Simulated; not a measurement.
**Run report: C8H18F2Sn (charge +1), single-point calculation**

- system: C8H18F2Sn, charge +1, multiplicity 3
- method: UKS revPBE-d4/ANO-RCC-VTZP

The geometry comes from this level: PBE0-D4/def2-TZVP.

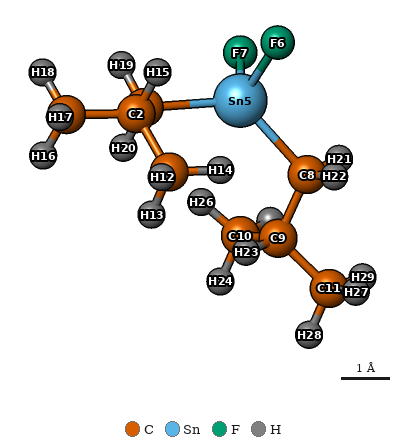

Figure 1. The structure (ball-and-stick view, seen at a tilt; atoms are numbered from 1 in the order of the input). Sticks mark near contacts. Bond lengths as drawn: C–C 1.52 to 1.53 Å, C–H 1.09 to 1.10 Å, C–Sn 2.13 Å and F–Sn 1.93 Å.

The input:
```yaml
crystal:
  periodic: [false, false, false]
  atoms:
    - {symbol: C, position_ang: [-1.160368, 1.422399, -1.468395]}
    - {symbol: C, position_ang: [0.109649, 2.250210, -1.331018]}
    - {symbol: C, position_ang: [0.592298, 2.727547, -2.694994]}
    - {symbol: C, position_ang: [1.215817, 1.470306, -0.625627]}
    - {symbol: Sn, position_ang: [0.683055, 0.846696, 1.343098]}
    - {symbol: F, position_ang: [-0.177370, 2.385859, 2.126215]}
    - {symbol: F, position_ang: [2.331272, 0.741656, 2.336145]}
    - {symbol: C, position_ang: [-0.496717, -0.832485, 1.919243]}
    - {symbol: C, position_ang: [-0.468739, -1.989986, 0.925396]}
    - {symbol: C, position_ang: [0.944355, -2.514873, 0.716927]}
    - {symbol: C, position_ang: [-1.394322, -3.106536, 1.392641]}
    - {symbol: H, position_ang: [-1.933667, 1.972299, -2.009190]}
    - {symbol: H, position_ang: [-0.964579, 0.495580, -2.017672]}
    - {symbol: H, position_ang: [-1.583730, 1.154612, -0.493992]}
    - {symbol: H, position_ang: [-0.125578, 3.132004, -0.724180]}
    - {symbol: H, position_ang: [0.831348, 1.876634, -3.340822]}
    - {symbol: H, position_ang: [-0.174313, 3.323668, -3.196774]}
    - {symbol: H, position_ang: [1.491195, 3.341681, -2.604810]}
    - {symbol: H, position_ang: [2.121376, 2.070187, -0.504204]}
    - {symbol: H, position_ang: [1.490653, 0.578471, -1.198538]}
    - {symbol: H, position_ang: [-0.112791, -1.145088, 2.895374]}
    - {symbol: H, position_ang: [-1.510659, -0.453287, 2.071689]}
    - {symbol: H, position_ang: [-0.845235, -1.628423, -0.040670]}
    - {symbol: H, position_ang: [0.955257, -3.352891, 0.016396]}
    - {symbol: H, position_ang: [1.372606, -2.860472, 1.662311]}
    - {symbol: H, position_ang: [1.618229, -1.749097, 0.317181]}
    - {symbol: H, position_ang: [-2.417925, -2.746813, 1.520564]}
    - {symbol: H, position_ang: [-1.412608, -3.930593, 0.674608]}
    - {symbol: H, position_ang: [-1.057711, -3.507162, 2.353694]}
basis:
  gaussian: {orbitals: ANO-RCC-VTZP}
total_charge: 1
magnetization: {spin_polarized: true, initial_magnetization: 2}
hamiltonian: {xc: {name: revPBE}, dispersion: d4}
scf: {lower_state_search: light}
```

Launched with:
```bash
dft run in.yaml --threads 11 --pin off --events-out ev --progress --plain --max-ram 174080MiB --backend cuda --devices 0, --max-vram 75GiB
```

Output:
```
Error: a molecule whose nuclei and cores have a total charge of 134 cannot have a net charge of 1 together with 2 unpaired electrons
```

Outcome:

- outcome: refused by the program
- hardware: 11 CPU threads, shared host

The input was spoiled on purpose: the charge and multiplicity don't fit the number of electrons. The program refused the input: “a molecule whose nuclei and cores have a total charge of 134 cannot have a net charge of 1 together with 2 unpaired electrons”

Timing: the run behind this (29 atoms in its input) lasted 0.15 s of wall time on one NVIDIA H100 GPU, with 11 threads of AMD EPYC 7R13. The machine was shared, and the program was a development build.
